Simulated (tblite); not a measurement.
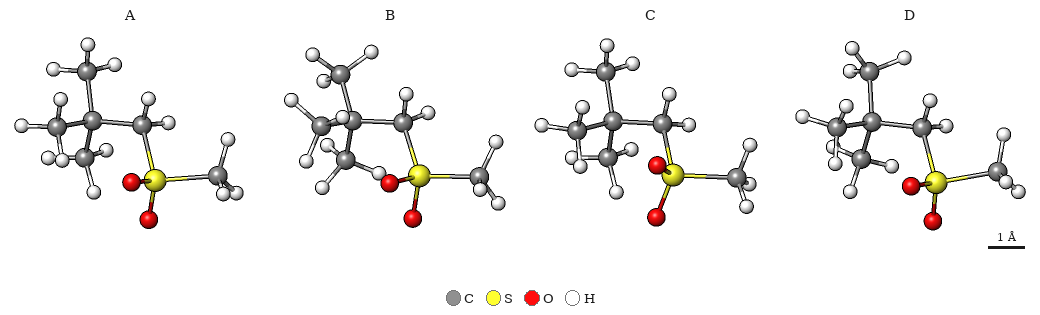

4 geometries from one relaxation of C$_{6}$H$_{14}$O$_{2}$S, in shuffled order. The picture is a ball-and-stick view, seen from a free direction.

Theory: GFN2-xTB geometry optimisation, gas phase (tblite 0.8.0). 

Order the frames from highest to lowest energy.

B, D, A, C. They are steps 0, 28, 63, 140, at +1.575 eV, +0.274 eV, +0.060 eV relative to the last. The largest move after the best rigid fit is that of an H atom, 1.05 Å. By element the largest moves are H 1.05 Å, O 0.79 Å, S 0.44 Å, C 0.23 Å. Near-neighbour distances that change, for instance: O–S 1.524 → 1.437 Å, C–S 1.754 → 1.827 Å, O–S 1.502 → 1.438 Å, C–H 1.131 → 1.087 Å. Bond angles that change, for instance: C–S–C 113.0° → 102.1°, O–S–O 106.6° → 117.4°, C–C–H 104.9° → 111.3°. Among other motions, groups turn about C–C by about 55°, C–C by about 50°, C–S by about 45°. Over 140 geometry steps the energy falls by 1.575 eV.

Timing: the GFN2-xTB geometry optimisation behind this (23 atoms in its input) needed 1.9 s on one thread of Arm Neoverse N1, with a peak memory of 0.18 GiB. The host was shared, so the time is rough.
